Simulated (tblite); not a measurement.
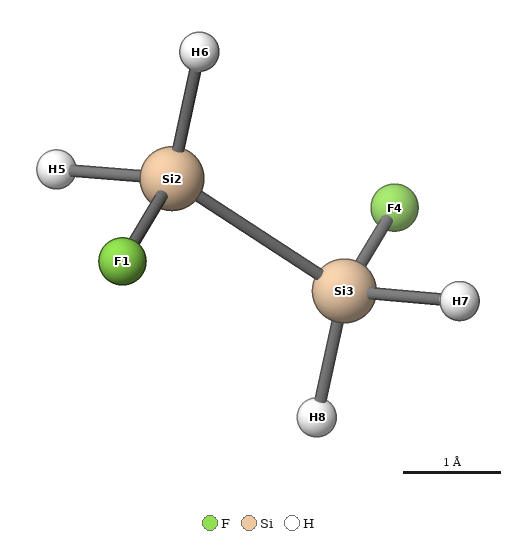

**Figure 1.** The structure as given in the input (ball-and-stick view, seen at a tilt; atoms are numbered from 1 in the order of the input).

**Frequency calculation of Si2H4F2**

Si2H4F2, computed with GFN2-xTB, R-SCC (tblite 0.8.0).

The geometry was optimised with GFN2-xTB.

**What the program printed**
```
E = -15.09022164 Eh, max gradient 2.50e-05 Eh/bohr
mode   frequency/cm^-1   IR/(km/mol)
   1          36.66          6.192
   2         133.73         19.569
   3         186.69          0.000
   4         353.15         73.981
   5         464.01          0.004
   6         482.27          0.000
   7         584.79         84.778
   8         586.70          0.150
   9         684.15        597.930
  10         737.43          0.002
  11         766.43        498.561
  12         796.11          0.009
  13         805.57        455.675
  14         826.34          0.000
  15        2248.49          0.033
  16        2269.04        811.132
  17        2278.33          1.066
  18        2287.02        290.206
imaginary modes: 0, zero-point energy 0.037651 Eh = 1.0245 eV
```

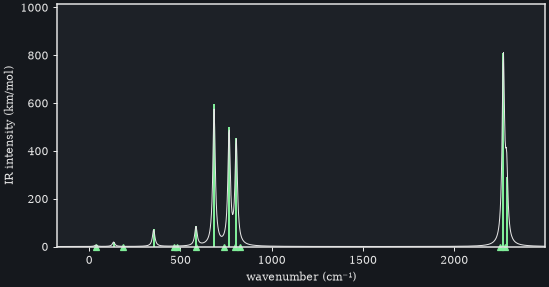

**Figure 2.** Harmonic infrared spectrum, unscaled: sticks (degenerate modes added up, dark ones marked on the axis) with a Lorentzian envelope of 16 cm⁻¹ full width, scaled to the tallest stick. 18 modes from 37 to 2287 cm⁻¹, none imaginary. The strongest line is at 2269 cm⁻¹ (811 km/mol).

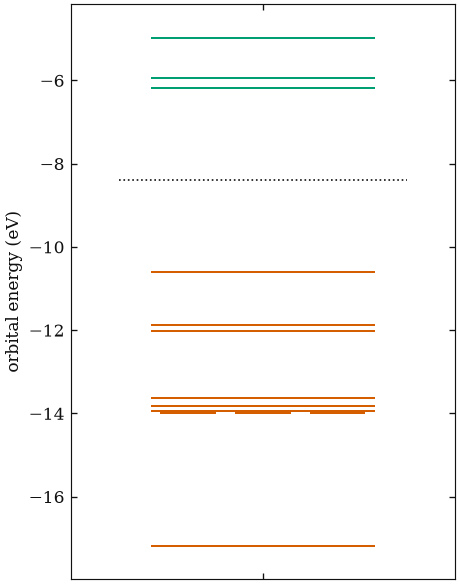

**Figure 3.** Orbital energies near the frontier; the dotted line parts filled from empty levels, and levels within 0.02 eV of each other stand side by side. Highest filled −10.60 eV, lowest empty −6.19 eV, 4.41 eV apart.

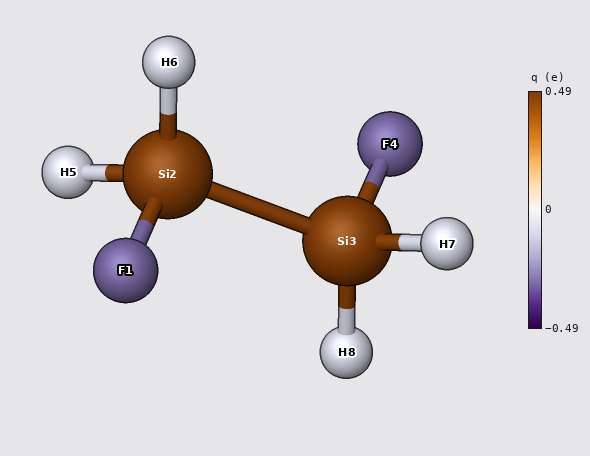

**Figure 4.** Mulliken charges, as the colour of each atom (ball-and-stick view, seen at a tilt; atoms are numbered from 1 in the order of the input). By element: F −0.30, Si +0.47 and H −0.08 e.

This output came from the following input.

**Input file (calc.py)**
```python
# GFN2-xTB harmonic vibrations
import json
import numpy as np
from tblite.interface import Calculator
from tblite.interface import symbols_to_numbers
from ase.data import atomic_masses

symbols = list(map(str, np.loadtxt("molecule.xyz", skiprows=2, usecols=0, dtype=str, ndmin=1)))
numbers = np.array(symbols_to_numbers(symbols))
positions = np.loadtxt("molecule.xyz", skiprows=2, usecols=(1, 2, 3), ndmin=2) / 0.52917721

calc = Calculator("GFN2-xTB", numbers, positions, charge=0, uhf=0)
calc.set("verbosity", 0)
calc.set("accuracy", 0.01)
wfn = calc.singlepoint()
h = 0.005  # bohr
n = positions.size
H, D = np.zeros((n, n)), np.zeros((n, 3))
for a in range(n):
    g, d = [], []
    for sign in (1, -1):
        x = positions.ravel().copy()
        x[a] += sign * h
        calc.update(x.reshape(-1, 3))
        y = calc.singlepoint()
        g.append(y.get('gradient').ravel())
        d.append(y.get('dipole'))
    H[a], D[a] = (g[0] - g[1]) / (2 * h), (d[0] - d[1]) / (2 * h)
mass = np.repeat(atomic_masses[numbers], 3)
H = (H + H.T) / 2 / np.sqrt(np.outer(mass, mass))
# project out translations and rotations
com = positions - atomic_masses[numbers] @ positions / atomic_masses[numbers].sum()
T = [np.tile(v, len(numbers)) for v in np.eye(3)] + [np.cross(com, v).ravel() for v in np.eye(3)]
U, sv, _ = np.linalg.svd((np.array(T) * np.sqrt(mass)).T)
Q = U[:, (sv > 1e-3 * sv.max()).sum():]
w, V = np.linalg.eigh(Q.T @ H @ Q)
freq = np.sign(w) * np.sqrt(np.abs(w)) * 5140.487
inten = (((Q @ V).T / np.sqrt(mass)) @ D) ** 2
inten = inten.sum(axis=1) * 974.88
print(f"E = {wfn.get('energy'):.8f} Eh, max gradient {np.abs(wfn.get('gradient')).max():.2e} Eh/bohr")
print("mode   frequency/cm^-1   IR/(km/mol)")
for i, (v, s) in enumerate(zip(freq, inten), 1):
    print(f"{i:4d} {v:14.2f} {s:14.3f}")
zpe = freq[freq > 0].sum() / 2 / 219474.63
print(f"imaginary modes: {(freq < -10).sum()}, zero-point energy {zpe:.6f} Eh = {zpe * 27.211386:.4f} eV")
out = {k: np.asarray(wfn.get(k)).tolist() for k in ("energy", "gradient", "charges", "dipole", "orbital-energies", "orbital-occupations")}
out.update(symbols=symbols, positions=(positions * 0.529177210903).tolist(), frequencies=freq.tolist(), intensities=inten.tolist(), zpe=zpe)
json.dump(out, open("results.json", "w"))
```

**File molecule.xyz**
```
8

F     -1.920888     1.119830    -0.091634
Si    -0.304772     1.099830    -0.127705
Si     0.304620    -1.099807     0.127035
F      1.920990    -1.118435     0.102735
H      0.003785     1.727418    -1.411149
H      0.060618     2.016607     0.950302
H     -0.012647    -1.731098     1.406454
H     -0.051706    -2.014346    -0.956039
```

Launch command:
```bash
python calc.py
```

**Results in brief**

| quantity | value |
| --- | --- |
| outcome | converged |
| total energy | −15.090222 hartree |
| basis functions | 30 |
| largest force | 0.002 eV/Å |
| HOMO | −10.60 eV |
| LUMO | −6.19 eV |
| zero-point energy | 0.037651 hartree |
| dipole moment | 0.01 D |
| wavenumbers, lowest and highest | 37 and 2287 cm⁻¹ |
| hardware | 1 thread of Intel Xeon @ 2.70GHz, 189 GiB of memory available, shared host |
| peak memory | 0.067 GiB |

The tblite run behind this (8 atoms in its input) took 0.4 s of wall time on one thread of Intel Xeon at 2.7 GHz. The machine was shared with other jobs, which can slow a run.
